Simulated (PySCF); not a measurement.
**Run report: SiNH$_{6}$O$_{2}$ (charge +1), geometry relaxation**

SiNH$_{6}$O$_{2}$, charge +1, SMILES [NH3+][SiH](O)O, computed with PBE0-D3(BJ)/def2-SVPD geometry optimisation, gas phase (PySCF 2.14.0).

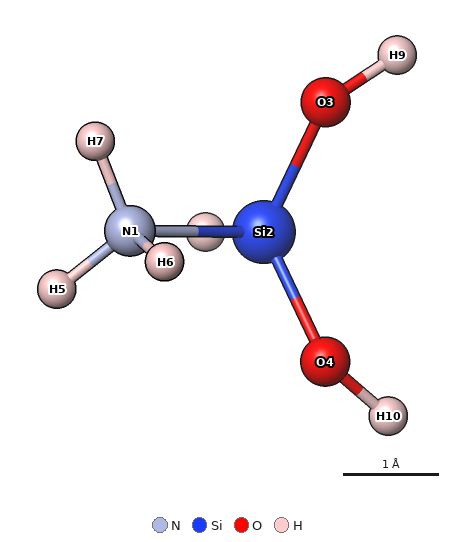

Figure 1. The starting structure (ball-and-stick view, seen at a tilt; atoms are numbered from 1 in the order of the input). Bond lengths as drawn: H–N 1.02 Å, H–O 0.95 Å, H–Si 1.44 Å, N–Si 1.89 Å and O–Si 1.59 Å.

Input file:
```
{"job": {"xc": "PBE0", "basis": "def2-SVPD", "d3": "d3bj", "grid": 2, "kind": "geom"}, "charge": 1, "multiplicity": 1}
N     -1.126572    -0.640195     0.029985
Si     0.428664     0.362554    -0.337818
O      0.153173     1.471407     0.771886
O      1.451178    -0.807663     0.013704
H     -1.382952    -1.267791    -0.730775
H     -0.953376    -1.212732     0.859007
H     -1.919634    -0.031903     0.232440
H      0.332113     0.772349    -1.714235
H      0.630316     2.260380     1.016195
H      2.387091    -0.906405    -0.140390
```

The first line tells a small driver script what to run in PySCF; the rest is the geometry in Å.

Launched with:
```bash
OMP_NUM_THREADS=1 python <driver script> task.json out
```

What the program printed:
```
step   0  E = -497.60714830  max force = 0.016839
step   1  E = -497.60960068  max force = 0.003265
step   2  E = -497.60966919  max force = 0.001299
step   3  E = -497.60968743  max force = 0.000552
step   4  E = -497.60969578  max force = 0.000805
step   5  E = -497.60970301  max force = 0.000694
step   6  E = -497.60971005  max force = 0.000579
step   7  E = -497.60972064  max force = 0.000537
step   8  E = -497.60972700  max force = 0.000625
step   9  E = -497.60973220  max force = 0.000332
optimisation converged
```

Trajectory as extended XYZ (Å, eV, eV/Å), 10 frames, from step=0 to step=9:
```
10
Properties=species:S:1:pos:R:3:forces:R:3 step=0 energy=-13540.58020
N    -1.1266   -0.6402    0.0300    0.2106   0.2114  -0.1549
Si    0.4287    0.3625   -0.3378   -0.6889  -0.3486  -0.1244
O     0.1532    1.4714    0.7719   -0.3003   0.7224   0.7264
O     1.4512   -0.8077    0.0137    0.5903  -0.8659   0.2027
H    -1.3829   -1.2678   -0.7308   -0.1221  -0.1680  -0.0926
H    -0.9534   -1.2127    0.8590   -0.0024  -0.1035   0.1098
H    -1.9196   -0.0319    0.2324   -0.1995   0.0577   0.0305
H     0.3321    0.7723   -1.7142    0.0283   0.2253  -0.6640
H     0.6303    2.2604    1.0162    0.1684   0.2575   0.0413
H     2.3871   -0.9064   -0.1404    0.3157   0.0117  -0.0747
10
Properties=species:S:1:pos:R:3:forces:R:3 step=1 energy=-13540.64693
N    -1.1531   -0.6294    0.0129   -0.0596  -0.0854   0.0824
Si    0.4133    0.3394   -0.3123    0.1679   0.1328  -0.1037
O     0.1595    1.4918    0.8037   -0.0603  -0.0356   0.0558
O     1.4659   -0.8552    0.0110   -0.0547  -0.0699   0.0431
H    -1.4016   -1.2846   -0.7352    0.0239   0.0210   0.0070
H    -1.0158   -1.1900    0.8631   -0.0429   0.0000  -0.0042
H    -1.9599   -0.0182    0.1789    0.0175  -0.0043  -0.0033
H     0.3660    0.7821   -1.7144   -0.0059   0.0169  -0.0273
H     0.6845    2.2733    0.9934    0.0206  -0.0080  -0.0325
H     2.4114   -0.8809   -0.1565   -0.0066   0.0325  -0.0173
10
Properties=species:S:1:pos:R:3:forces:R:3 step=2 energy=-13540.64880
N    -1.1517   -0.6293    0.0170   -0.0280  -0.0324   0.0345
Si    0.4172    0.3429   -0.3155    0.0373   0.0441  -0.0668
O     0.1590    1.4900    0.8047   -0.0258  -0.0017   0.0512
O     1.4607   -0.8591    0.0089   -0.0060  -0.0545   0.0275
H    -1.3983   -1.2833   -0.7321    0.0048   0.0036  -0.0012
H    -1.0198   -1.1905    0.8674   -0.0074   0.0093  -0.0068
H    -1.9575   -0.0172    0.1810    0.0018   0.0007  -0.0085
H     0.3685    0.7883   -1.7185   -0.0010   0.0051   0.0058
H     0.6862    2.2705    0.9917    0.0161   0.0077  -0.0208
H     2.4059   -0.8840   -0.1599    0.0079   0.0181  -0.0149
10
Properties=species:S:1:pos:R:3:forces:R:3 step=3 energy=-13540.64929
N    -1.1535   -0.6290    0.0198    0.0050   0.0108  -0.0049
Si    0.4185    0.3435   -0.3164   -0.0140  -0.0048  -0.0098
O     0.1634    1.4884    0.8078   -0.0055   0.0030   0.0284
O     1.4583   -0.8630    0.0076    0.0054  -0.0277   0.0072
H    -1.3993   -1.2827   -0.7297   -0.0006  -0.0039  -0.0005
H    -1.0248   -1.1892    0.8707    0.0052   0.0049   0.0037
H    -1.9586   -0.0154    0.1809   -0.0040   0.0022  -0.0059
H     0.3684    0.7916   -1.7184   -0.0002   0.0024   0.0049
H     0.6947    2.2681    0.9877    0.0047   0.0067  -0.0134
H     2.4031   -0.8841   -0.1654    0.0040   0.0064  -0.0097
10
Properties=species:S:1:pos:R:3:forces:R:3 step=4 energy=-13540.64952
N    -1.1547   -0.6267    0.0225    0.0144   0.0242  -0.0181
Si    0.4201    0.3426   -0.3143   -0.0414  -0.0248   0.0016
O     0.1673    1.4875    0.8115    0.0186  -0.0067   0.0139
O     1.4559   -0.8699    0.0042    0.0065   0.0050   0.0035
H    -1.3999   -1.2810   -0.7266   -0.0005  -0.0068   0.0033
H    -1.0284   -1.1854    0.8747    0.0039   0.0017   0.0066
H    -1.9590   -0.0113    0.1804   -0.0034   0.0007  -0.0022
H     0.3685    0.7935   -1.7152    0.0040   0.0037   0.0013
H     0.7007    2.2681    0.9826   -0.0026   0.0052  -0.0059
H     2.3998   -0.8891   -0.1752    0.0004  -0.0020  -0.0038
10
Properties=species:S:1:pos:R:3:forces:R:3 step=5 energy=-13540.64972
N    -1.1583   -0.6231    0.0255    0.0189   0.0265  -0.0247
Si    0.4191    0.3403   -0.3142   -0.0235  -0.0257   0.0357
O     0.1783    1.4832    0.8173    0.0210  -0.0077  -0.0132
O     1.4527   -0.8762    0.0011    0.0020   0.0231  -0.0176
H    -1.4037   -1.2800   -0.7213   -0.0010  -0.0078   0.0062
H    -1.0338   -1.1782    0.8803    0.0013   0.0010   0.0086
H    -1.9614   -0.0051    0.1793   -0.0032  -0.0008   0.0016
H     0.3662    0.7956   -1.7136    0.0023   0.0018  -0.0003
H     0.7157    2.2640    0.9763   -0.0120   0.0023   0.0019
H     2.3954   -0.8924   -0.1860   -0.0057  -0.0127   0.0018
10
Properties=species:S:1:pos:R:3:forces:R:3 step=6 energy=-13540.64991
N    -1.1596   -0.6188    0.0282    0.0057   0.0101  -0.0110
Si    0.4195    0.3383   -0.3130   -0.0064  -0.0116   0.0218
O     0.1857    1.4810    0.8206    0.0229  -0.0135  -0.0170
O     1.4497   -0.8828   -0.0038   -0.0028   0.0298  -0.0142
H    -1.4058   -1.2790   -0.7156    0.0009  -0.0052   0.0061
H    -1.0366   -1.1704    0.8856   -0.0031   0.0021   0.0055
H    -1.9620    0.0011    0.1789   -0.0009  -0.0012   0.0012
H     0.3658    0.7968   -1.7114    0.0017   0.0025  -0.0011
H     0.7224    2.2637    0.9723   -0.0118   0.0008   0.0047
H     2.3912   -0.9015   -0.1969   -0.0061  -0.0136   0.0041
10
Properties=species:S:1:pos:R:3:forces:R:3 step=7 energy=-13540.65020
N    -1.1627   -0.6094    0.0343   -0.0184  -0.0189   0.0138
Si    0.4201    0.3347   -0.3130    0.0276   0.0135  -0.0025
O     0.2036    1.4753    0.8259    0.0121  -0.0135  -0.0161
O     1.4427   -0.8954   -0.0151   -0.0084   0.0227  -0.0073
H    -1.4110   -1.2781   -0.7012    0.0036   0.0003   0.0034
H    -1.0425   -1.1516    0.8984   -0.0066   0.0050  -0.0001
H    -1.9632    0.0146    0.1781    0.0019  -0.0007  -0.0025
H     0.3646    0.7994   -1.7092   -0.0025   0.0022  -0.0005
H     0.7371    2.2624    0.9655   -0.0059  -0.0005   0.0064
H     2.3815   -0.9237   -0.2191   -0.0034  -0.0102   0.0054
10
Properties=species:S:1:pos:R:3:forces:R:3 step=8 energy=-13540.65037
N    -1.1651   -0.6024    0.0397   -0.0239  -0.0249   0.0212
Si    0.4213    0.3327   -0.3144    0.0322   0.0170  -0.0109
O     0.2177    1.4714    0.8282    0.0027  -0.0061  -0.0105
O     1.4370   -0.9043   -0.0239   -0.0066   0.0107  -0.0030
H    -1.4145   -1.2784   -0.6887    0.0046   0.0026   0.0012
H    -1.0473   -1.1360    0.9096   -0.0050   0.0065  -0.0027
H    -1.9642    0.0247    0.1769    0.0030  -0.0002  -0.0053
H     0.3632    0.8013   -1.7093   -0.0051   0.0013   0.0001
H     0.7481    2.2616    0.9613   -0.0005  -0.0022   0.0050
H     2.3740   -0.9423   -0.2345   -0.0013  -0.0047   0.0049
10
Properties=species:S:1:pos:R:3:forces:R:3 step=9 energy=-13540.65051
N    -1.1674   -0.5964    0.0453   -0.0127  -0.0133   0.0141
Si    0.4228    0.3313   -0.3170    0.0171   0.0068  -0.0080
O     0.2310    1.4685    0.8286   -0.0063   0.0034  -0.0038
O     1.4317   -0.9118   -0.0316   -0.0021  -0.0024  -0.0015
H    -1.4168   -1.2802   -0.6756    0.0037   0.0011  -0.0004
H    -1.0523   -1.1199    0.9216   -0.0019   0.0049  -0.0009
H    -1.9654    0.0338    0.1742    0.0010   0.0006  -0.0060
H     0.3606    0.8022   -1.7110   -0.0056   0.0001   0.0007
H     0.7591    2.2608    0.9574    0.0052  -0.0022   0.0026
H     2.3670   -0.9600   -0.2471    0.0017   0.0012   0.0033
```

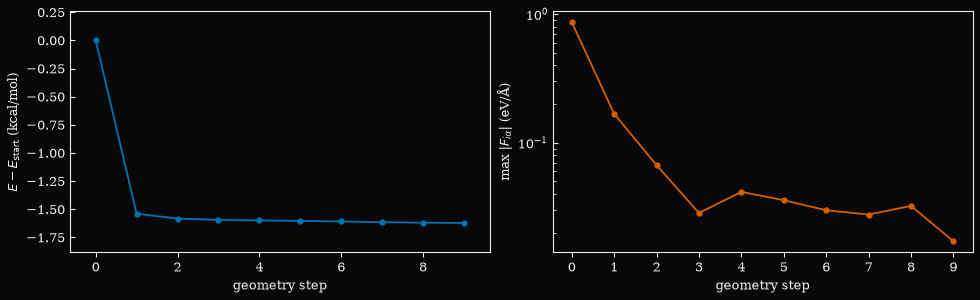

Figure 2. Progress of the relaxation, step by step (steps are counted from 0).

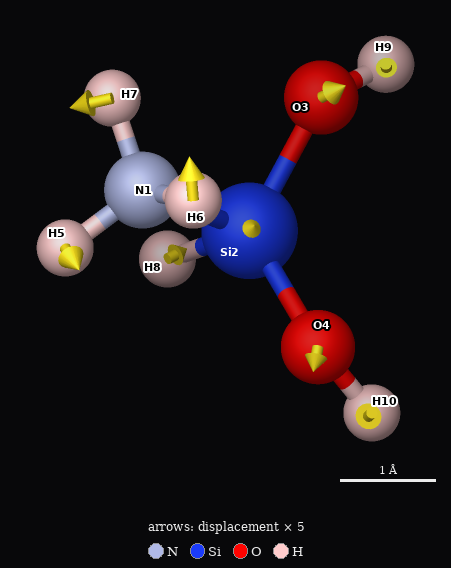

Figure 3. The starting structure with the displacements as yellow arrows, magnified 5 times (ball-and-stick view, seen at a tilt). The two geometries are laid on each other by the best rigid fit. After 9 geometry steps the energy has fallen by 1.62 kcal/mol. Largest force component: 0.87 eV/Å at the start, 0.017 eV/Å at the end. The atom that moves furthest after the best rigid fit is H7 (0.097 Å). By element the largest moves are H 0.097 Å, O 0.071 Å, Si 0.040 Å, N 0.015 Å. Among the contacts that change: Si2–H8 1.439 → 1.473 Å, Si2–O3 1.593 → 1.626 Å, N1–Si2 1.887 → 1.876 Å, O3–H9 0.954 → 0.961 Å. Among the angles that change: Si2–O4–H10 132.1° → 127.1°. (Atoms are counted from 1 in the order of the input.)

Summary:

```csv
quantity,value
outcome,converged
total energy,−497.609732 hartree
point group,C1
hardware,"1 CPU thread, shared host"
wall time,1.9 min
peak memory,0.56 GiB
```

Hardware: one thread of Arm Neoverse N1. The machine was shared with other jobs.
